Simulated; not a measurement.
# HfF+: geometry and frequencies at several levels

Wanted for HfF+: geometry and frequencies at several levels. Charge +1.

Program: an electronic-structure code. Level of theory: the levels named in each step. These are calculated values, not measurements.

**1. The system as given**

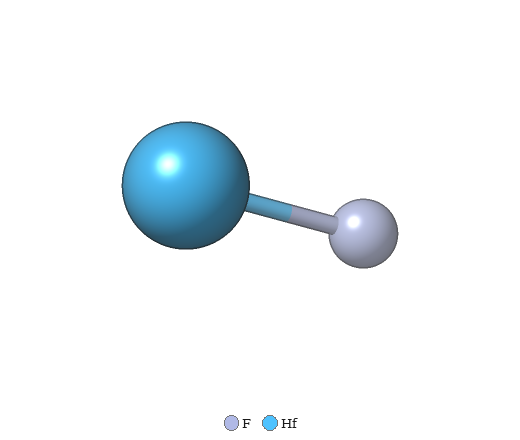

Start, viewed from a chosen angle; fluorine light blue, hafnium blue.

Coordinates:

```xyz
2

F     0.0000    0.0000    0.0000
Hf    0.0000    0.0000    2.1473
```

**2. A rough first relaxation, PBE-D4/def2-SVP**

This run stands in another session on the same molecule. It ended at:

```xyz
2

F     0.0000    0.0000    0.1639
Hf    0.0000    0.0000    1.9834
```

**3. Relaxation, HF/def2-SVP**

Contents of input.yaml:

```yaml
crystal:
  periodic: [false, false, false]
  atoms:
    - { symbol: F, position_ang: [0.0, 0.0, 0.16392081] }
    - { symbol: Hf, position_ang: [0.0, 0.0, 1.98340919] }
total_charge: 1
basis:
  gaussian: { orbitals: def2-SVP }
hamiltonian:
  xc: hf
relax:
  f_tol: 0.002
  max_steps: 150
```

The run is started by

```console
dft run input.yaml --threads 1 --pin off --max-ram 2560MiB --backend cpu --events-out ev --progress --plain --runs-dir out
```

Output:

```text
Warning: RAYON_NUM_THREADS=1 ignored (pool sized by the plan → 1); use --threads N
The last accepted step is kept in <dir> (removed where the run ends without a failure and the disk answers)
Engine: dft, x86_64-unknown-linux-gnu
Functional definition: HF
  exchange = exact_x
  correlation = 0
481 factors; integrals over basis functions are off by at most 3.6e-4 eV
mean field evaluation 1: about -3977.6701 eV, gradient 7.5e1 eV
mean field evaluation 2: about -3977.6693 eV, gradient 7.5e1 eV
mean field evaluation 4: about -3988.1991 eV, gradient 4.9e0 eV
mean field evaluation 8: about -3988.3602 eV, gradient 3.1e-1 eV
mean field evaluation 16: about -3973.5273 eV, gradient 2.5e1 eV
mean field -3988.36202301 eV, -146.5696009367 hartree, gradient 9.9e-6 eV, S^2 0.000000; 0 other end points of the search recorded, 0 dependent functions left out
the calculation of the forces begins
reference -3988.36202301 eV, -146.5696009367 hartree; 10, 10 occupied and 36, 36 virtual orbitals, 481 factors
relax step   1: F+E_penalty+E_count = -3988.36202301 eV  Δ(F+E_penalty+E_count) = +0.000e0 eV  max|allowed force component| = 3.284e-1 eV/Å  Δτ_max = 0.0000 Å  (53 SCF iters, accepted)
these checks for a lower state are left out or cut short: starts, cluster_reference, orbital_swaps, neighbouring_geometries, increment
481 factors; integrals over basis functions are off by at most 3.7e-4 eV
mean field evaluation 32: about -3988.3610 eV, gradient 6.9e-3 eV
mean field -3988.36335449 eV, -146.5696498676 hartree, gradient 2.4e-5 eV, S^2 0.000000; 0 other end points of the search recorded, 0 dependent functions left out
the calculation of the forces begins
reference -3988.36335449 eV, -146.5696498676 hartree; 10, 10 occupied and 36, 36 virtual orbitals, 481 factors
relax step   2: F+E_penalty+E_count = -3988.36335449 eV  Δ(F+E_penalty+E_count) = -1.331e-3 eV  max|allowed force component| = 3.628e-3 eV/Å  Δτ_max = 0.0040 Å  (29 SCF iters, accepted)
these checks for a lower state are left out or cut short: starts, cluster_reference, orbital_swaps, neighbouring_geometries, increment
481 factors; integrals over basis functions are off by at most 3.7e-4 eV
mean field -3988.36335465 eV, -146.5696498738 hartree, gradient 6.6e-6 eV, S^2 0.000000; 0 other end points of the search recorded, 0 dependent functions left out
the calculation of the forces begins
reference -3988.36335465 eV, -146.5696498738 hartree; 10, 10 occupied and 36, 36 virtual orbitals, 481 factors
relax step   3: F+E_penalty+E_count = -3988.36335465 eV  Δ(F+E_penalty+E_count) = -1.670e-7 eV  max|allowed force component| = 1.935e-5 eV/Å  Δτ_max = 0.0000 Å  (22 SCF iters, accepted)
481 factors; integrals over basis functions are off by at most 3.7e-4 eV
mean field evaluation 64: about -3986.7269 eV, gradient 5.9e-1 eV
mean field -3988.36335465 eV, -146.5696498738 hartree, gradient 6.6e-6 eV, S^2 0.000000; 1 other end points of the search recorded, 0 dependent functions left out
the calculation of the forces begins
reference -3988.36335465 eV, -146.5696498738 hartree; 10, 10 occupied and 36, 36 virtual orbitals, 481 factors
Total energy: -3988.36335465 eV, -146.5696498738 hartree
Atom 0 at    -0.000000     0.000000     0.159839 Å, force    -0.000000    -0.000000    -0.000019 eV/Å
Atom 1 at     0.000000    -0.000000     1.987491 Å, force     0.000000     0.000000     0.000019 eV/Å
Dipole moment:    -0.000000    -0.000000     0.933235 e Å
```

Run time: 1.7 s. Hardware: 1 thread of Intel Xeon Platinum 8488C (Sapphire Rapids), shared host; peak memory 0.096 GiB.

The steps of the relaxation:

```
step  E - E(step 1) (eV)  largest force component (eV/Å)
   1              0.0000                          0.3284
   2             -0.0013                          0.0036
   3             -0.0013                          0.0000
```

Step 1 is the start.

Before: Bond lengths: F1–Hf2 1.819 Å.

After: Bond lengths: F1–Hf2 1.828 Å.

**4. Frequencies, HF/def2-SVP**

Contents of input.yaml:

```yaml
crystal:
  periodic: [false, false, false]
  atoms:
    - { symbol: F, position_ang: [0.0, 0.0, 0.15983868] }
    - { symbol: Hf, position_ang: [0.0, 0.0, 1.98749132] }
total_charge: 1
basis:
  gaussian: { orbitals: def2-SVP }
hamiltonian:
  xc: hf
phonons: {}
```

The run is started by

```console
dft run input.yaml --threads 1 --pin off --max-ram 2560MiB --backend cpu --events-out ev --progress --plain --runs-dir out
```

Output:

```text
Warning: RAYON_NUM_THREADS=1 ignored (pool sized by the plan → 1); use --threads N
[... 4 set-up lines as earlier in the session ...]
481 factors; integrals over basis functions are off by at most 3.7e-4 eV
mean field evaluation 1: about -3977.6380 eV, gradient 7.5e1 eV
mean field evaluation 2: about -3977.6372 eV, gradient 7.5e1 eV
mean field evaluation 4: about -3988.1946 eV, gradient 5.0e0 eV
mean field evaluation 8: about -3988.3678 eV, gradient 9.6e-2 eV
mean field evaluation 16: about -3973.5444 eV, gradient 2.5e1 eV
mean field -3988.36335465 eV, -146.5696498736 hartree, gradient 9.4e-6 eV, S^2 0.000000; 0 other end points of the search recorded, 0 dependent functions left out
the calculation of the forces begins
reference -3988.36335465 eV, -146.5696498736 hartree; 10, 10 occupied and 36, 36 virtual orbitals, 481 factors
these checks for a lower state are left out or cut short: stability, starts, cluster_reference, orbital_swaps, neighbouring_geometries, increment
481 factors; integrals over basis functions are off by at most 3.7e-4 eV
mean field evaluation 32: about -3988.3610 eV, gradient 3.8e-1 eV
mean field -3988.36335465 eV, -146.5696498736 hartree, gradient 1.3e-6 eV, S^2 0.000000; 0 other end points of the search recorded, 0 dependent functions left out
the calculation of the forces begins
reference -3988.36335465 eV, -146.5696498736 hartree; 10, 10 occupied and 36, 36 virtual orbitals, 481 factors
these checks for a lower state are left out or cut short: stability, starts, cluster_reference, orbital_swaps, neighbouring_geometries, increment
481 factors; integrals over basis functions are off by at most 3.7e-4 eV
mean field -3988.36335465 eV, -146.5696498736 hartree, gradient 1.3e-6 eV, S^2 0.000000; 0 other end points of the search recorded, 0 dependent functions left out
the calculation of the forces begins
reference -3988.36335465 eV, -146.5696498736 hartree; 10, 10 occupied and 36, 36 virtual orbitals, 481 factors
these checks for a lower state are left out or cut short: stability, starts, cluster_reference, orbital_swaps, neighbouring_geometries, increment
481 factors; integrals over basis functions are off by at most 3.7e-4 eV
mean field -3988.36335465 eV, -146.5696498736 hartree, gradient 1.3e-6 eV, S^2 0.000000; 0 other end points of the search recorded, 0 dependent functions left out
the calculation of the forces begins
reference -3988.36335465 eV, -146.5696498736 hartree; 10, 10 occupied and 36, 36 virtual orbitals, 481 factors
these checks for a lower state are left out or cut short: stability, starts, cluster_reference, orbital_swaps, neighbouring_geometries, increment
481 factors; integrals over basis functions are off by at most 3.7e-4 eV
mean field -3988.36335465 eV, -146.5696498736 hartree, gradient 1.3e-6 eV, S^2 0.000000; 0 other end points of the search recorded, 0 dependent functions left out
the calculation of the forces begins
reference -3988.36335465 eV, -146.5696498736 hartree; 10, 10 occupied and 36, 36 virtual orbitals, 481 factors
these checks for a lower state are left out or cut short: stability, starts, cluster_reference, orbital_swaps, neighbouring_geometries, increment
481 factors; integrals over basis functions are off by at most 3.7e-4 eV
mean field evaluation 64: about -3988.3608 eV, gradient 2.5e0 eV
mean field -3988.36323089 eV, -146.5696453257 hartree, gradient 1.3e-6 eV, S^2 0.000000; 0 other end points of the search recorded, 0 dependent functions left out
the calculation of the forces begins
reference -3988.36323089 eV, -146.5696453257 hartree; 10, 10 occupied and 36, 36 virtual orbitals, 481 factors
these checks for a lower state are left out or cut short: stability, starts, cluster_reference, orbital_swaps, neighbouring_geometries, increment
481 factors; integrals over basis functions are off by at most 3.7e-4 eV
mean field -3988.36323199 eV, -146.5696453659 hartree, gradient 1.2e-6 eV, S^2 0.000000; 0 other end points of the search recorded, 0 dependent functions left out
the calculation of the forces begins
reference -3988.36323199 eV, -146.5696453659 hartree; 10, 10 occupied and 36, 36 virtual orbitals, 481 factors
these checks for a lower state are left out or cut short: stability, starts, cluster_reference, orbital_swaps, neighbouring_geometries, increment
481 factors; integrals over basis functions are off by at most 3.7e-4 eV
mean field -3988.36335465 eV, -146.5696498736 hartree, gradient 1.3e-6 eV, S^2 0.000000; 0 other end points of the search recorded, 0 dependent functions left out
the calculation of the forces begins
reference -3988.36335465 eV, -146.5696498736 hartree; 10, 10 occupied and 36, 36 virtual orbitals, 481 factors
these checks for a lower state are left out or cut short: stability, starts, cluster_reference, orbital_swaps, neighbouring_geometries, increment
481 factors; integrals over basis functions are off by at most 3.7e-4 eV
mean field -3988.36335465 eV, -146.5696498736 hartree, gradient 1.3e-6 eV, S^2 0.000000; 0 other end points of the search recorded, 0 dependent functions left out
the calculation of the forces begins
reference -3988.36335465 eV, -146.5696498736 hartree; 10, 10 occupied and 36, 36 virtual orbitals, 481 factors
these checks for a lower state are left out or cut short: stability, starts, cluster_reference, orbital_swaps, neighbouring_geometries, increment
481 factors; integrals over basis functions are off by at most 3.7e-4 eV
mean field evaluation 96: about -3988.3610 eV, gradient 3.8e-1 eV
mean field -3988.36335465 eV, -146.5696498736 hartree, gradient 1.3e-6 eV, S^2 0.000000; 0 other end points of the search recorded, 0 dependent functions left out
the calculation of the forces begins
reference -3988.36335465 eV, -146.5696498736 hartree; 10, 10 occupied and 36, 36 virtual orbitals, 481 factors
these checks for a lower state are left out or cut short: stability, starts, cluster_reference, orbital_swaps, neighbouring_geometries, increment
481 factors; integrals over basis functions are off by at most 3.7e-4 eV
mean field -3988.36335465 eV, -146.5696498736 hartree, gradient 1.3e-6 eV, S^2 0.000000; 0 other end points of the search recorded, 0 dependent functions left out
the calculation of the forces begins
reference -3988.36335465 eV, -146.5696498736 hartree; 10, 10 occupied and 36, 36 virtual orbitals, 481 factors
these checks for a lower state are left out or cut short: stability, starts, cluster_reference, orbital_swaps, neighbouring_geometries, increment
481 factors; integrals over basis functions are off by at most 3.7e-4 eV
mean field -3988.36323199 eV, -146.5696453659 hartree, gradient 1.2e-6 eV, S^2 0.000000; 0 other end points of the search recorded, 0 dependent functions left out
the calculation of the forces begins
reference -3988.36323199 eV, -146.5696453659 hartree; 10, 10 occupied and 36, 36 virtual orbitals, 481 factors
these checks for a lower state are left out or cut short: stability, starts, cluster_reference, orbital_swaps, neighbouring_geometries, increment
481 factors; integrals over basis functions are off by at most 3.7e-4 eV
mean field -3988.36323089 eV, -146.5696453257 hartree, gradient 1.3e-6 eV, S^2 0.000000; 0 other end points of the search recorded, 0 dependent functions left out
the calculation of the forces begins
reference -3988.36323089 eV, -146.5696453257 hartree; 10, 10 occupied and 36, 36 virtual orbitals, 481 factors
Total energy: -3988.36335465 eV, -146.5696498736 hartree
Atom 0 at     0.000000     0.000000     0.159839 Å, force     0.000000     0.000000    -0.000020 eV/Å
Atom 1 at     0.000000     0.000000     1.987491 Å, force    -0.000000    -0.000000     0.000020 eV/Å
Dipole moment:    -0.000000    -0.000000     0.933235 e Å
Vibrations: 790.19 cm⁻¹, zero-point energy 0.048986 eV
```

Wall time 4.7 s (1 thread of Intel Xeon Platinum 8488C (Sapphire Rapids), shared host); peak memory 0.092 GiB.

Harmonic frequencies (cm⁻¹; negative: imaginary): 790.

**5. Relaxation, LDA/def2-SVP**

Contents of input.yaml:

```yaml
crystal:
  periodic: [false, false, false]
  atoms:
    - { symbol: F, position_ang: [0.0, 0.0, 0.16392081] }
    - { symbol: Hf, position_ang: [0.0, 0.0, 1.98340919] }
total_charge: 1
basis:
  gaussian: { orbitals: def2-SVP }
hamiltonian:
  xc: lda
relax:
  f_tol: 0.002
  max_steps: 150
```

The run is started by

```console
dft run input.yaml --threads 1 --pin off --max-ram 2560MiB --backend cpu --events-out ev --progress --plain --runs-dir out
```

Output:

```text
Warning: RAYON_NUM_THREADS=1 ignored (pool sized by the plan → 1); use --threads N
[... 2 set-up lines as earlier in the session ...]
Functional definition: SPW92
  exchange = slater_x
  correlation = pw_c
462 factors; their error is unknown
mean field evaluation 1: about -3973.1915 eV, gradient 1.0e2 eV
mean field evaluation 2: about -3599.1193 eV, gradient 2.8e2 eV
mean field evaluation 4: about -3991.2660 eV, gradient 1.8e1 eV
mean field evaluation 8: about -3992.5666 eV, gradient 4.1e-1 eV
mean field evaluation 16: about -3992.5015 eV, gradient 1.3e-4 eV
mean field -3992.50149180 eV, -146.7217236090 hartree, gradient 1.8e-5 eV, S^2 0.000000; 0 other end points of the search recorded, 0 dependent functions left out
the calculation of the forces begins
reference -3992.50153306 eV, -146.7217251252 hartree; 10, 10 occupied and 36, 36 virtual orbitals, 462 factors
relax step   1: F+E_penalty+E_count = -3992.50149180 eV  Δ(F+E_penalty+E_count) = +0.000e0 eV  max|allowed force component| = 7.938e-1 eV/Å  Δτ_max = 0.0000 Å  (34 SCF iters, accepted)
these checks for a lower state are left out or cut short: starts, cluster_reference, orbital_swaps, neighbouring_geometries, increment
462 factors; their error is unknown
mean field -3992.50971737 eV, -146.7220258932 hartree, gradient 1.3e-5 eV, S^2 0.000000; 0 other end points of the search recorded, 0 dependent functions left out
the calculation of the forces begins
reference -3992.50975859 eV, -146.7220274078 hartree; 10, 10 occupied and 36, 36 virtual orbitals, 462 factors
relax step   2: F+E_penalty+E_count = -3992.50971737 eV  Δ(F+E_penalty+E_count) = -8.226e-3 eV  max|allowed force component| = 3.651e-2 eV/Å  Δτ_max = 0.0098 Å  (29 SCF iters, accepted)
these checks for a lower state are left out or cut short: starts, cluster_reference, orbital_swaps, neighbouring_geometries, increment
462 factors; their error is unknown
mean field evaluation 32: about -3992.5748 eV, gradient 9.0e-1 eV
mean field -3992.50973369 eV, -146.7220264929 hartree, gradient 1.0e-5 eV, S^2 0.000000; 0 other end points of the search recorded, 0 dependent functions left out
the calculation of the forces begins
reference -3992.50977490 eV, -146.7220280074 hartree; 10, 10 occupied and 36, 36 virtual orbitals, 462 factors
relax step   3: F+E_penalty+E_count = -3992.50973369 eV  Δ(F+E_penalty+E_count) = -1.632e-5 eV  max|allowed force component| = 6.265e-4 eV/Å  Δτ_max = 0.0005 Å  (29 SCF iters, accepted)
462 factors; their error is unknown
mean field evaluation 64: about -3989.4701 eV, gradient 1.4e1 eV
mean field -3992.50973369 eV, -146.7220264929 hartree, gradient 1.0e-5 eV, S^2 0.000000; 1 other end points of the search recorded, 0 dependent functions left out
the calculation of the forces begins
reference -3992.50977490 eV, -146.7220280074 hartree; 10, 10 occupied and 36, 36 virtual orbitals, 462 factors
Total energy: -3992.50977490 eV, -146.7220280074 hartree
Atom 0 at    -0.000000     0.000000     0.174133 Å, force    -0.000000     0.000000    -0.000627 eV/Å
Atom 1 at     0.000000    -0.000000     1.973197 Å, force     0.000000    -0.000000     0.000627 eV/Å
Dipole moment:     0.000000    -0.000000     0.611068 e Å
```

Wall time 1.9 s (1 thread of Intel Xeon Platinum 8488C (Sapphire Rapids), shared host); peak memory 0.1 GiB.

Relaxation path:

| step | E - E(step 1) (eV) | largest force component (eV/Å) |
| --- | --- | --- |
| 1 | 0.0000 | 0.7938 |
| 2 | -0.0082 | 0.0365 |
| 3 | -0.0082 | 0.0006 |

Step 1 is the start.

Before: Bond lengths: F1–Hf2 1.819 Å.

After: Bond lengths: F1–Hf2 1.799 Å.

[end of part 1 of 2]
